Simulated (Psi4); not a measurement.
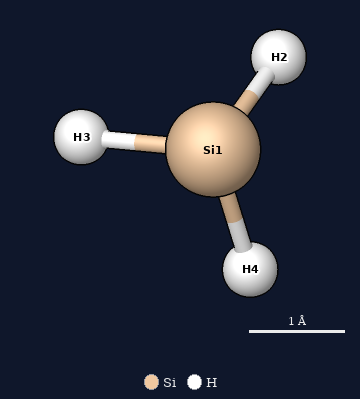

Figure 1. The starting structure (ball-and-stick view, seen at a tilt; atoms are numbered from 1 in the order of the input). Bond lengths as drawn: H–Si 1.55 Å.

## Run report: SiH$_{3}$ (charge −1), molecular dynamics (part 1 of 2)

- system: SiH$_{3}$, charge −1, SMILES [SiH3-]
- method: wB97X-D/def2-SVP, RKS (Psi4 1.11)

The geometry comes from this level: PBE0-D4/def2-TZVPD.

### What the program printed
```
gradient() will perform analytic gradient computation.

   => Loading Basis Set <=

    Name: DEF2-SVP
    Role: ORBITAL
    Keyword: BASIS

   => WB97X-D: Empirical Dispersion <=

    Chai and Head-Gordon Dispersion Correction

        s6 =       1.000000

         ---------------------------------------------------------
                                   SCF
                              RKS Reference
                        1 Threads,   1525 MiB Core
         ---------------------------------------------------------

  ==> Geometry <==

    Molecular point group: c1
    Full point group: C1

    Geometry (in Angstrom), charge = -1, multiplicity = 1:

       Center              X                  Y                   Z               Mass
    ------------   -----------------  -----------------  -----------------  -----------------
         SI           0.070360434473    -0.009135594117    -0.034279471129    27.976926534650
         H           -0.015583361292     0.834429612868     1.371214399058     1.007825032230
         H           -0.880422758755    -1.311527493993     0.369561004124     1.007825032230
         H           -1.057178850804     0.730699287411    -0.789187364826     1.007825032230

  Running in c1 symmetry.

  Rotational constants: A =      3.74615  B =      3.38129  C =      2.83567 [cm^-1]
  Rotational constants: A = 112306.73362  B = 101368.58168  C =  85011.17790 [MHz]
  Nuclear repulsion =   14.418679575040649

  Charge       = -1
  Multiplicity = 1
  Electrons    = 18
  Nalpha       = 9
  Nbeta        = 9

  ==> Algorithm <==

  SCF Algorithm Type is DF.
  DIIS enabled.
  MOM disabled.
  Fractional occupation disabled.
  Guess Type is SAD.
  Energy threshold   = 1.00e-08
  Density threshold  = 1.00e-08
  Integral threshold = 1.00e-12

  ==> Primary Basis <==

  Basis Set: DEF2-SVP
    Blend: DEF2-SVP
    Number of shells: 17
    Number of basis functions: 33
    Number of Cartesian functions: 34
    Spherical Harmonics?: true
    Max angular momentum: 2

  ==> DFT Potential <==

   => LibXC <=

    Version 7.1.2

   => Composite Functional: WB97X-D <=

    wB97X-D Hyb-GGA Exchange-Correlation Functional

    Deriv               =              1
    GGA                 =           TRUE
    Meta                =          FALSE

    Exchange Hybrid     =           TRUE
    MP2 Hybrid          =          FALSE

   => Exchange-Correlation Functionals <=

    1.0000   wB97X-D range-separated functional

   => Exact (HF) Exchange <=

    0.7780            HF,LR [omega = 0.2000]
    0.2220               HF

   => LibXC Density Thresholds  <==

    XC_HYB_GGA_XC_WB97X_D:  1.00E-14

   => Molecular Quadrature <=

    Radial Scheme          =       TREUTLER
    Pruning Scheme         =           NONE
    Nuclear Scheme         =       TREUTLER

    Blocking Scheme        =         OCTREE
    BS radius alpha        =              1
    Pruning alpha          =              1
    Radial Points          =             75
    Spherical Points       =            302
    Total Points           =          87470
    Total Blocks           =            710
    Max Points             =            256
    Max Functions          =             33
    Weights Tolerance      =       1.00E-15

   => Loading Basis Set <=

    Name: (DEF2-SVP AUX)
    Role: JKFIT
    Keyword: DF_BASIS_SCF

  ==> Integral Setup <==

  DFHelper Memory: AOs need 0.005 GiB; user supplied 1.038 GiB.
  SCF_SUBTYPE=INCORE selected. In-core MEM_DF algorithm will be used.
  Using in-core AOs.

  ==> MemDFJK: Density-Fitted J/K Matrices <==

    J tasked:                   Yes
    K tasked:                   Yes
    wK tasked:                  Yes
    Omega:                2.000E-01
    Memory [MiB]:              1062
    Algorithm:                 Core
    Schwarz Cutoff:           1E-12
    Mask sparsity (%):       0.0000
    Fitting Condition:        1E-10

   => Auxiliary Basis Set <=

  Basis Set: (DEF2-SVP AUX)
    Blend: DEF2-UNIVERSAL-JKFIT
    Number of shells: 56
    Number of basis functions: 182
    Number of Cartesian functions: 215
    Spherical Harmonics?: true
    Max angular momentum: 4

  Cached 100.0% of DFT collocation blocks in 0.080 [GiB].

  Minimum eigenvalue in the overlap matrix is 1.6136258545E-02.
  Reciprocal condition number of the overlap matrix is 4.2786884306E-03.
    Using symmetric orthogonalization.

  ==> Pre-Iterations <==

  SCF Guess: Superposition of Atomic Densities via on-the-fly atomic UHF (no occupation information).

   -------------------------
    Irrep   Nso     Nmo
   -------------------------
     A         33      33
   -------------------------
    Total      33      33
   -------------------------

  ==> Iterations <==

                           Total Energy        Delta E     RMS |[F,P]|

   @DF-RKS iter SAD:  -290.57573478094787   -2.90576e+02   0.00000e+00
   @DF-RKS iter   1:  -291.10881397150916   -5.33079e-01   7.26782e-03 DIIS/ADIIS
   @DF-RKS iter   2:  -291.15570953890563   -4.68956e-02   3.44591e-03 DIIS/ADIIS
   @DF-RKS iter   3:  -291.16429840140245   -8.58886e-03   2.45246e-04 DIIS/ADIIS
   @DF-RKS iter   4:  -291.16440871915097   -1.10318e-04   5.33685e-05 DIIS
   @DF-RKS iter   5:  -291.16441574451096   -7.02536e-06   5.61112e-06 DIIS
   @DF-RKS iter   6:  -291.16441580593914   -6.14282e-08   9.83747e-07 DIIS
   @DF-RKS iter   7:  -291.16441580785289   -1.91375e-09   2.62150e-07 DIIS
   @DF-RKS iter   8:  -291.16441580803308   -1.80194e-10   6.93961e-08 DIIS
   @DF-RKS iter   9:  -291.16441580805161   -1.85310e-11   1.55051e-08 DIIS
   @DF-RKS iter  10:  -291.16441580805207   -4.54747e-13   2.28833e-09 DIIS
  Energy and wave function converged.

  ==> Post-Iterations <==

   Electrons on quadrature grid:
      Ntotal   =   17.9999972579 ; deviation = -2.742e-06

    Orbital Energies [Eh]
    ---------------------

    Doubly Occupied:

       1A    -65.999102     2A     -5.129203     3A     -3.477711
       4A     -3.477550     5A     -3.473942     6A     -0.349457
       7A     -0.164443     8A     -0.157370     9A     -0.039343

    Virtual:

      10A      0.323050    11A      0.328110    12A      0.372577
      13A      0.530410    14A      0.626084    15A      0.637463
      16A      0.708316    17A      0.774127    18A      0.777066
      19A      0.821695    20A      0.824227    21A      0.828431
      22A      0.906947    23A      1.125646    24A      1.170751
      25A      1.730814    26A      1.778122    27A      1.782301
      28A      1.931240    29A      1.953958    30A      1.985398
      31A      2.237462    32A      2.362440    33A      2.418051

    Final Occupation by Irrep:
              A
    DOCC [     9 ]
    NA   [     9 ]
    NB   [     9 ]

  @DF-RKS Final Energy:  -291.16441580805207

   => Energetics <=

    Nuclear Repulsion Energy =             14.4186795750406489
    One-Electron Energy =                -435.7865450220240859
    Two-Electron Energy =                 146.0485217504528350
    DFT Exchange-Correlation Energy =     -15.8445626640533366
    Empirical Dispersion Energy =          -0.0005094474681164
    VV10 Nonlocal Energy =                  0.0000000000000000
    Total Energy =                       -291.1644158080520697

Computation Completed

Properties will be evaluated at   0.000000,   0.000000,   0.000000 [a0]

Properties computed using the SCF density matrix

 Multipole Moments:

 ------------------------------------------------------------------------------------
     Multipole            Electronic (a.u.)      Nuclear  (a.u.)        Total (a.u.)
 ------------------------------------------------------------------------------------

 L = 1.  Multiply by 2.5417464519 to convert [e a0] to [Debye]
 Dipole X            :          1.8228646           -1.8295174           -0.0066528
 Dipole Y            :         -0.1500397            0.2375444            0.0875047
 Dipole Z            :         -0.9662626            0.8913374           -0.0749252
 Magnitude           :                                                    0.1153912

 ------------------------------------------------------------------------------------

	total time  =          2 seconds =       0.03 minutes

         ------------------------------------------------------------
                                   SCF GRAD
         ------------------------------------------------------------

  ==> Geometry <==

    Molecular point group: c1
    Full point group: C1

    Geometry (in Angstrom), charge = -1, multiplicity = 1:

       Center              X                  Y                   Z               Mass
    ------------   -----------------  -----------------  -----------------  -----------------
         SI           0.070360434473    -0.009135594117    -0.034279471129    27.976926534650
         H           -0.015583361292     0.834429612868     1.371214399058     1.007825032230
         H           -0.880422758755    -1.311527493993     0.369561004124     1.007825032230
         H           -1.057178850804     0.730699287411    -0.789187364826     1.007825032230

  Nuclear repulsion =   14.418679575040649

  ==> Basis Set <==

  Basis Set: DEF2-SVP
    Blend: DEF2-SVP
    Number of shells: 17
    Number of basis functions: 33
    Number of Cartesian functions: 34
    Spherical Harmonics?: true
    Max angular momentum: 2

  ==> DFJKGrad: Density-Fitted SCF Gradients <==

    Gradient:                    1
    J tasked:                  Yes
    K tasked:                  Yes
    wK tasked:                 Yes
    Omega:               2.000E-01
    Integrals threads:           1
    Memory [MiB]:             1144
    Schwarz Cutoff:          1E-12
    Fitting Condition:       1E-10

   => Auxiliary Basis Set <=

  Basis Set: (DEF2-SVP AUX)
    Blend: DEF2-UNIVERSAL-JKFIT
    Number of shells: 56
    Number of basis functions: 182
    Number of Cartesian functions: 215
    Spherical Harmonics?: true
    Max angular momentum: 4

  ==> DFT Potential <==

   => LibXC <=

    Version 7.1.2

   => Composite Functional: WB97X-D <=

    wB97X-D Hyb-GGA Exchange-Correlation Functional

    Deriv               =              1
    GGA                 =           TRUE
    Meta                =          FALSE

    Exchange Hybrid     =           TRUE
    MP2 Hybrid          =          FALSE

   => Exchange-Correlation Functionals <=

    1.0000   wB97X-D range-separated functional

   => Exact (HF) Exchange <=

    0.7780            HF,LR [omega = 0.2000]
    0.2220               HF

   => LibXC Density Thresholds  <==

    XC_HYB_GGA_XC_WB97X_D:  1.00E-14

   => Molecular Quadrature <=

    Radial Scheme          =       TREUTLER
    Pruning Scheme         =           NONE
    Nuclear Scheme         =       TREUTLER

    Blocking Scheme        =         OCTREE
    BS radius alpha        =              1
    Pruning alpha          =              1
    Radial Points          =             75
    Spherical Points       =            302
    Total Points           =          87470
    Total Blocks           =            710
    Max Points             =            256
    Max Functions          =             33
    Weights Tolerance      =       1.00E-15

  -Total Gradient:
     Atom            X                  Y                   Z
    ------   -----------------  -----------------  -----------------
       1        0.002734825140     0.010390770097    -0.013356327269
       2        0.005311432176     0.011550224688     0.016010391277
       3       -0.010787255203    -0.020473088279     0.001327105278
       4        0.002747577008    -0.001854958795    -0.003260663501

	total time  =          0 seconds =       0.00 minutes
```

### Standard output
```
step   0  Epot   -7923.137614  Ekin  0.190728  Etot   -7922.946886 eV  T   368.9 K
step   1  Epot   -7923.127735  Ekin  0.180939  Etot   -7922.946796 eV  T   350.0 K
step   2  Epot   -7923.109630  Ekin  0.163014  Etot   -7922.946616 eV  T   315.3 K
step   3  Epot   -7923.085278  Ekin  0.138907  Etot   -7922.946371 eV  T   268.7 K
step   4  Epot   -7923.057843  Ekin  0.111741  Etot   -7922.946103 eV  T   216.1 K
step   5  Epot   -7923.031231  Ekin  0.085387  Etot   -7922.945844 eV  T   165.1 K
step   6  Epot   -7923.009418  Ekin  0.063785  Etot   -7922.945633 eV  T   123.4 K
step   7  Epot   -7922.995639  Ekin  0.050124  Etot   -7922.945515 eV  T    96.9 K
step   8  Epot   -7922.991645  Ekin  0.046127  Etot   -7922.945518 eV  T    89.2 K
step   9  Epot   -7922.997275  Ekin  0.051651  Etot   -7922.945624 eV  T    99.9 K
step  10  Epot   -7923.010579  Ekin  0.064775  Etot   -7922.945803 eV  T   125.3 K
step  11  Epot   -7923.028323  Ekin  0.082320  Etot   -7922.946003 eV  T   159.2 K
step  12  Epot   -7923.046843  Ekin  0.100606  Etot   -7922.946238 eV  T   194.6 K
step  13  Epot   -7923.062642  Ekin  0.116230  Etot   -7922.946411 eV  T   224.8 K
step  14  Epot   -7923.073149  Ekin  0.126672  Etot   -7922.946477 eV  T   245.0 K
step  15  Epot   -7923.077067  Ekin  0.130575  Etot   -7922.946492 eV  T   252.5 K
step  16  Epot   -7923.074201  Ekin  0.127756  Etot   -7922.946445 eV  T   247.1 K
step  17  Epot   -7923.065384  Ekin  0.119024  Etot   -7922.946360 eV  T   230.2 K
step  18  Epot   -7923.052124  Ekin  0.105902  Etot   -7922.946222 eV  T   204.8 K
step  19  Epot   -7923.036354  Ekin  0.090294  Etot   -7922.946061 eV  T   174.6 K
step  20  Epot   -7923.020118  Ekin  0.074201  Etot   -7922.945917 eV  T   143.5 K
step  21  Epot   -7923.005316  Ekin  0.059509  Etot   -7922.945806 eV  T   115.1 K
step  22  Epot   -7922.993573  Ekin  0.047844  Etot   -7922.945729 eV  T    92.5 K
step  23  Epot   -7922.986158  Ekin  0.040476  Etot   -7922.945682 eV  T    78.3 K
step  24  Epot   -7922.983928  Ekin  0.038267  Etot   -7922.945661 eV  T    74.0 K
step  25  Epot   -7922.987315  Ekin  0.041650  Etot   -7922.945665 eV  T    80.6 K
```

Cost: the Psi4 run behind this (4 atoms in its input) needed 47 s of wall time on one thread of Intel Xeon Platinum 8488C (Sapphire Rapids). The host was shared with other jobs.
